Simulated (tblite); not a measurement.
Geometry relaxation of C₅H₄F₂ (part 1 of 2)

C₅H₄F₂, computed with GFN2-xTB geometry optimisation, gas phase (tblite 0.8.0).

It belongs to a series of runs on one base structure; here: constitutional isomer.

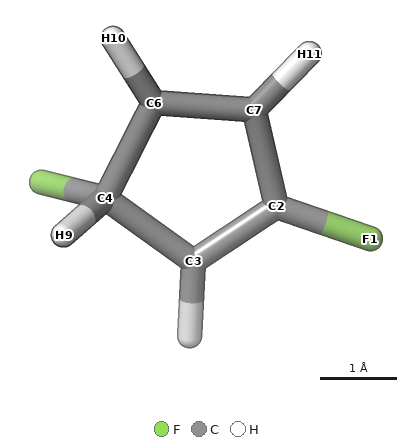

**Figure 1.** The starting structure (stick view, seen at a tilt; atoms are numbered from 1 in the order of the input).

## Input
```
{"job": {"kind": "relax", "xc": "GFN2-xTB", "basis": "xTB"}, "charge": 0, "multiplicity": 1}
F      2.514400     0.452600    -0.500100
C      1.209200     0.234800    -0.239400
C      0.689200    -0.961800     0.061900
C     -0.786900    -0.763900     0.285200
F     -1.517600    -1.485400    -0.593100
C     -0.967400     0.705300     0.070300
C      0.221800     1.266400    -0.229500
H      1.211400    -1.891500     0.114100
H     -1.071500    -1.069000     1.307600
H     -1.913300     1.216800     0.143700
H      0.416100     2.298300    -0.446600
```

The first line tells a small driver script what to run in tblite; the rest is the geometry in Å.

Command:
```bash
OMP_NUM_THREADS=1 python <driver script> task.json out
```

## Output
```
step      E/eV     max force
  0    -602.86530    1.284
  1    -602.90124    0.588
  2    -602.90636    0.298
  3    -602.91022    0.189
  4    -602.91512    0.148
  5    -602.91685    0.113
  6    -602.91816    0.108
  7    -602.91943    0.122
  8    -602.92068    0.130
  9    -602.92177    0.111
 10    -602.92271    0.093
 11    -602.92391    0.115
 12    -602.92535    0.115
 13    -602.92680    0.126
 14    -602.92802    0.104
 15    -602.92904    0.072
 16    -602.93001    0.082
 17    -602.93093    0.081
 18    -602.93164    0.070
 19    -602.93215    0.061
 20    -602.93251    0.049
 21    -602.93268    0.027
 22    -602.93273    0.015
 23    -602.93274    0.012
 24    -602.93276    0.010
 25    -602.93278    0.010
 26    -602.93279    0.009
```

## Trajectory as extended XYZ (Å, eV, eV/Å), 27 frames, from step=0 to step=26
```
11
Properties=species:S:1:pos:R:3:forces:R:3 step=0 energy=-602.86530
F     2.5144    0.4526   -0.5001   -0.4720   0.0850   0.0790
C     1.2092    0.2348   -0.2394    1.0250  -0.7720   0.0370
C     0.6892   -0.9618    0.0619    0.1850   0.2530  -0.0790
C    -0.7869   -0.7639    0.2852    0.5530   0.0700   0.4220
F    -1.5176   -1.4854   -0.5931   -0.5970  -0.5600  -0.2940
C    -0.9674    0.7053    0.0703    0.4160   0.9080  -0.1490
C     0.2218    1.2664   -0.2295   -1.0980   0.3310   0.1260
H     1.2114   -1.8915    0.1141   -0.0690  -0.1850   0.0090
H    -1.0715   -1.0690    1.3076   -0.0700   0.0000  -0.1390
H    -1.9133    1.2168    0.1437    0.0930  -0.1920  -0.0270
H     0.4161    2.2983   -0.4466    0.0340   0.0610   0.0150
11
Properties=species:S:1:pos:R:3:forces:R:3 step=1 energy=-602.90124
F     2.5077    0.4538   -0.4990    0.0810   0.1550  -0.0260
C     1.2239    0.2237   -0.2389   -0.0990   0.1200   0.0570
C     0.6918   -0.9582    0.0608    0.1800  -0.2470   0.0100
C    -0.7790   -0.7629    0.2912    0.1210   0.0850  -0.0610
F    -1.5261   -1.4934   -0.5973   -0.2070  -0.1790   0.0890
C    -0.9615    0.7183    0.0682   -0.4080  -0.0080   0.1320
C     0.2061    1.2712   -0.2277    0.5250   0.2260  -0.1390
H     1.2104   -1.8941    0.1142   -0.1270  -0.1040   0.0110
H    -1.0725   -1.0690    1.3056   -0.0770  -0.0180  -0.0640
H    -1.9120    1.2140    0.1433   -0.0030  -0.1200  -0.0160
H     0.4166    2.2992   -0.4464    0.0150   0.0900   0.0070
11
Properties=species:S:1:pos:R:3:forces:R:3 step=2 energy=-602.90636
F     2.5080    0.4559   -0.4992    0.0790   0.1410  -0.0210
C     1.2242    0.2241   -0.2381   -0.0850   0.0890   0.0500
C     0.6944   -0.9609    0.0608    0.0660  -0.0260  -0.0150
C    -0.7766   -0.7617    0.2911    0.0010   0.0150  -0.1090
F    -1.5297   -1.4966   -0.5966   -0.1110  -0.0950   0.1620
C    -0.9660    0.7196    0.0696    0.2930   0.0520  -0.0200
C     0.2112    1.2746   -0.2293   -0.0160  -0.1340   0.0270
H     1.2087   -1.8957    0.1144   -0.0700  -0.1800   0.0130
H    -1.0736   -1.0692    1.3046   -0.0540  -0.0090  -0.0690
H    -1.9119    1.2122    0.1431   -0.1560  -0.0360  -0.0030
H     0.4168    2.3004   -0.4463    0.0540   0.1830  -0.0170
11
Properties=species:S:1:pos:R:3:forces:R:3 step=3 energy=-602.91022
F     2.5093    0.4591   -0.4996   -0.0080   0.1200   0.0040
C     1.2232    0.2255   -0.2370    0.0880  -0.0190   0.0230
C     0.6967   -0.9628    0.0606   -0.0040   0.0710  -0.0340
C    -0.7753   -0.7608    0.2894   -0.0370  -0.0450  -0.0780
F    -1.5332   -1.4997   -0.5939   -0.0590  -0.0390   0.1750
C    -0.9640    0.7211    0.0701    0.1810   0.0230  -0.0330
C     0.2134    1.2744   -0.2297   -0.0620   0.0320   0.0200
H     1.2067   -1.8993    0.1146   -0.0470  -0.1750   0.0090
H    -1.0750   -1.0695    1.3030   -0.0270   0.0130  -0.0810
H    -1.9142    1.2107    0.1429   -0.0730  -0.0570  -0.0100
H     0.4177    2.3038   -0.4464    0.0470   0.0760   0.0050
11
Properties=species:S:1:pos:R:3:forces:R:3 step=4 energy=-602.91512
F     2.5105    0.4672   -0.5000   -0.0300   0.0840   0.0260
C     1.2251    0.2265   -0.2347    0.1450  -0.0240  -0.0180
C     0.7006   -0.9642    0.0593   -0.0590   0.0180  -0.0470
C    -0.7735   -0.7606    0.2855   -0.0500  -0.0450  -0.0070
F    -1.5408   -1.5059   -0.5856    0.0060   0.0250   0.1340
C    -0.9599    0.7241    0.0705    0.0120  -0.0230  -0.0690
C     0.2172    1.2775   -0.2306   -0.0950   0.0590   0.0440
H     1.2023   -1.9089    0.1153   -0.0660  -0.0370  -0.0080
H    -1.0778   -1.0695    1.2984    0.0240   0.0460  -0.0590
H    -1.9184    1.2063    0.1423    0.0670  -0.0830  -0.0220
H     0.4202    2.3101   -0.4464    0.0460  -0.0210   0.0260
11
Properties=species:S:1:pos:R:3:forces:R:3 step=5 energy=-602.91685
F     2.5109    0.4726   -0.4998    0.0050   0.0680   0.0280
C     1.2278    0.2271   -0.2338    0.0250  -0.0650  -0.0040
C     0.7017   -0.9654    0.0580   -0.0420   0.0760  -0.0660
C    -0.7732   -0.7609    0.2835   -0.0100  -0.0040   0.0130
F    -1.5445   -1.5087   -0.5795    0.0040   0.0240   0.0740
C    -0.9581    0.7252    0.0696   -0.0500  -0.0720  -0.0710
C     0.2179    1.2796   -0.2303   -0.0250   0.0320   0.0380
H     1.1988   -1.9139    0.1154   -0.0660   0.0130  -0.0170
H    -1.0788   -1.0687    1.2953    0.0410   0.0540  -0.0070
H    -1.9192    1.2028    0.1416    0.0810  -0.0680  -0.0260
H     0.4222    2.3130   -0.4460    0.0380  -0.0580   0.0370
11
Properties=species:S:1:pos:R:3:forces:R:3 step=6 energy=-602.91816
F     2.5117    0.4781   -0.4992   -0.0100   0.0370   0.0390
C     1.2294    0.2265   -0.2331    0.0110   0.0520  -0.0270
C     0.7021   -0.9649    0.0558   -0.0370  -0.0480  -0.0410
C    -0.7730   -0.7609    0.2821    0.0220   0.0280   0.0170
F    -1.5475   -1.5106   -0.5736   -0.0110   0.0010   0.0130
C    -0.9572    0.7245    0.0676   -0.0420  -0.0640  -0.0670
C     0.2183    1.2811   -0.2293    0.0110  -0.0280   0.0320
H     1.1948   -1.9174    0.1152   -0.0740   0.0730  -0.0280
H    -1.0789   -1.0671    1.2929    0.0530   0.0560   0.0480
H    -1.9187    1.1989    0.1406    0.0480  -0.0390  -0.0290
H     0.4244    2.3144   -0.4450    0.0290  -0.0680   0.0440
11
Properties=species:S:1:pos:R:3:forces:R:3 step=7 energy=-602.91943
F     2.5121    0.4835   -0.4978    0.0100   0.0180   0.0370
C     1.2313    0.2272   -0.2331   -0.0880   0.0070   0.0010
C     0.7013   -0.9653    0.0529    0.0150   0.0270  -0.0450
C    -0.7727   -0.7605    0.2813    0.0390   0.0240   0.0070
F    -1.5500   -1.5119   -0.5680   -0.0330  -0.0290  -0.0340
C    -0.9568    0.7226    0.0643   -0.0310  -0.0350  -0.0420
C     0.2182    1.2816   -0.2276    0.0660  -0.0600   0.0080
H     1.1899   -1.9190    0.1144   -0.0460   0.0540  -0.0350
H    -1.0777   -1.0646    1.2919    0.0600   0.0570   0.0890
H    -1.9173    1.1948    0.1391   -0.0070  -0.0050  -0.0310
H     0.4270    2.3142   -0.4432    0.0160  -0.0580   0.0470
11
Properties=species:S:1:pos:R:3:forces:R:3 step=8 energy=-602.92068
F     2.5124    0.4887   -0.4957   -0.0050  -0.0070   0.0390
C     1.2318    0.2275   -0.2332   -0.0570   0.0430  -0.0020
C     0.7005   -0.9645    0.0493    0.0230  -0.0220  -0.0170
C    -0.7720   -0.7601    0.2807    0.0210   0.0030  -0.0120
F    -1.5525   -1.5133   -0.5634   -0.0380  -0.0490  -0.0460
C    -0.9569    0.7201    0.0601    0.0040   0.0150  -0.0120
C     0.2188    1.2809   -0.2257    0.0530  -0.0640  -0.0140
H     1.1846   -1.9192    0.1129   -0.0140   0.0280  -0.0420
H    -1.0752   -1.0609    1.2927    0.0670   0.0560   0.0960
H    -1.9158    1.1909    0.1370   -0.0630   0.0270  -0.0350
H     0.4298    2.3124   -0.4405    0.0080  -0.0300   0.0450
11
Properties=species:S:1:pos:R:3:forces:R:3 step=9 energy=-602.92177
F     2.5123    0.4931   -0.4929    0.0000  -0.0210   0.0360
C     1.2318    0.2284   -0.2335   -0.0270   0.0040   0.0090
C     0.6998   -0.9641    0.0457    0.0210  -0.0090  -0.0020
C    -0.7713   -0.7599    0.2800   -0.0110  -0.0200  -0.0260
F    -1.5551   -1.5152   -0.5602   -0.0270  -0.0510  -0.0230
C    -0.9570    0.7181    0.0560    0.0070   0.0470   0.0180
C     0.2197    1.2794   -0.2242    0.0140  -0.0300  -0.0290
H     1.1798   -1.9188    0.1107    0.0290  -0.0240  -0.0460
H    -1.0714   -1.0563    1.2953    0.0720   0.0540   0.0650
H    -1.9155    1.1881    0.1345   -0.0820   0.0420  -0.0390
H     0.4324    2.3099   -0.4372    0.0040   0.0080   0.0380
11
Properties=species:S:1:pos:R:3:forces:R:3 step=10 energy=-602.92271
F     2.5123    0.4965   -0.4898    0.0030  -0.0310   0.0330
C     1.2316    0.2290   -0.2336    0.0150  -0.0210   0.0120
C     0.6995   -0.9639    0.0425    0.0010  -0.0220   0.0110
C    -0.7710   -0.7602    0.2790   -0.0360  -0.0230  -0.0270
F    -1.5579   -1.5177   -0.5577   -0.0060  -0.0390   0.0140
C    -0.9573    0.7171    0.0528   -0.0060   0.0490   0.0330
C     0.2207    1.2779   -0.2235   -0.0360   0.0110  -0.0310
H     1.1762   -1.9190    0.1078    0.0580  -0.0540  -0.0480
H    -1.0667   -1.0513    1.2986    0.0720   0.0490   0.0180
H    -1.9166    1.1862    0.1315   -0.0690   0.0440  -0.0430
H     0.4347    2.3080   -0.4336    0.0040   0.0380   0.0290
11
Properties=species:S:1:pos:R:3:forces:R:3 step=11 energy=-602.92391
F     2.5123    0.5003   -0.4852    0.0070  -0.0430   0.0290
C     1.2315    0.2294   -0.2334    0.0390  -0.0490   0.0150
C     0.6992   -0.9643    0.0387   -0.0220  -0.0270   0.0150
C    -0.7712   -0.7607    0.2771   -0.0460  -0.0100  -0.0180
F    -1.5617   -1.5219   -0.5539    0.0180  -0.0180   0.0610
C    -0.9581    0.7168    0.0496   -0.0290   0.0310   0.0350
C     0.2214    1.2764   -0.2233   -0.0780   0.0510  -0.0210
H     1.1727   -1.9204    0.1033    0.0790  -0.0680  -0.0480
H    -1.0594   -1.0441    1.3029    0.0630   0.0370  -0.0410
H    -1.9192    1.1847    0.1268   -0.0310   0.0360  -0.0450
H     0.4378    2.3064   -0.4284    0.0000   0.0600   0.0190
11
Properties=species:S:1:pos:R:3:forces:R:3 step=12 energy=-602.92535
F     2.5128    0.5044   -0.4789    0.0040  -0.0580   0.0270
C     1.2316    0.2291   -0.2328    0.0360  -0.0540   0.0150
C     0.6988   -0.9657    0.0341   -0.0360  -0.0300   0.0100
C    -0.7719   -0.7613    0.2744   -0.0320   0.0120  -0.0010
F    -1.5664   -1.5277   -0.5481    0.0350   0.0050   0.1040
C    -0.9598    0.7171    0.0462   -0.0450   0.0020   0.0170
C     0.2213    1.2753   -0.2234   -0.0890   0.0730   0.0000
H     1.1698   -1.9235    0.0966    0.0800  -0.0520  -0.0460
H    -1.0491   -1.0342    1.3075    0.0400   0.0160  -0.0920
H    -1.9233    1.1834    0.1199    0.0170   0.0230  -0.0430
H     0.4417    2.3058   -0.4215   -0.0090   0.0630   0.0090
11
Properties=species:S:1:pos:R:3:forces:R:3 step=13 energy=-602.92680
F     2.5134    0.5072   -0.4720   -0.0080  -0.0700   0.0250
C     1.2315    0.2282   -0.2317    0.0050  -0.0320   0.0130
C     0.6981   -0.9678    0.0298   -0.0310  -0.0190  -0.0040
C    -0.7729   -0.7614    0.2716    0.0040   0.0310   0.0130
F    -1.5708   -1.5339   -0.5405    0.0320   0.0150   0.1210
C    -0.9621    0.7175    0.0431   -0.0400  -0.0210  -0.0160
C     0.2202    1.2751   -0.2237   -0.0570   0.0640   0.0250
H     1.1683   -1.9276    0.0888    0.0600  -0.0110  -0.0420
H    -1.0379   -1.0240    1.3108    0.0080  -0.0100  -0.1030
H    -1.9276    1.1828    0.1121    0.0520   0.0100  -0.0370
H     0.4453    2.3066   -0.4144   -0.0240   0.0440   0.0030
11
Properties=species:S:1:pos:R:3:forces:R:3 step=14 energy=-602.92802
F     2.5137    0.5079   -0.4659   -0.0180  -0.0730   0.0230
C     1.2310    0.2272   -0.2305   -0.0290   0.0050   0.0110
C     0.6972   -0.9700    0.0264   -0.0110  -0.0010  -0.0180
C    -0.7735   -0.7609    0.2694    0.0370   0.0340   0.0150
F    -1.5739   -1.5389   -0.5322    0.0070   0.0070   0.1040
C    -0.9645    0.7178    0.0405   -0.0120  -0.0250  -0.0440
C     0.2185    1.2757   -0.2235   -0.0010   0.0320   0.0410
H     1.1685   -1.9310    0.0817    0.0290   0.0340  -0.0370
H    -1.0289   -1.0161    1.3116   -0.0220  -0.0290  -0.0660
H    -1.9305    1.1828    0.1052    0.0580   0.0020  -0.0280
H     0.4476    2.3082   -0.4086   -0.0390   0.0150   0.0010
11
Properties=species:S:1:pos:R:3:forces:R:3 step=15 energy=-602.92904
F     2.5137    0.5069   -0.4606   -0.0170  -0.0660   0.0190
C     1.2301    0.2265   -0.2293   -0.0430   0.0360   0.0100
C     0.6963   -0.9717    0.0232    0.0100   0.0170  -0.0270
C    -0.7733   -0.7600    0.2679    0.0480   0.0190   0.0070
F    -1.5763   -1.5428   -0.5235   -0.0250  -0.0130   0.0640
C    -0.9663    0.7176    0.0376    0.0220  -0.0150  -0.0560
C     0.2172    1.2768   -0.2225    0.0470  -0.0030   0.0430
H     1.1692   -1.9332    0.0752    0.0040   0.0640  -0.0320
H    -1.0220   -1.0104    1.3111   -0.0390  -0.0370  -0.0070
H    -1.9319    1.1829    0.0990    0.0400   0.0020  -0.0210
H     0.4487    2.3100   -0.4040   -0.0480  -0.0050   0.0000
```

Run time: the GFN2-xTB geometry optimisation behind this (11 atoms in its input) needed 0.11 s (wall time) on one thread of Arm Neoverse V1, with a peak memory of 0.18 GiB. The host was shared with other jobs, which can slow a run.
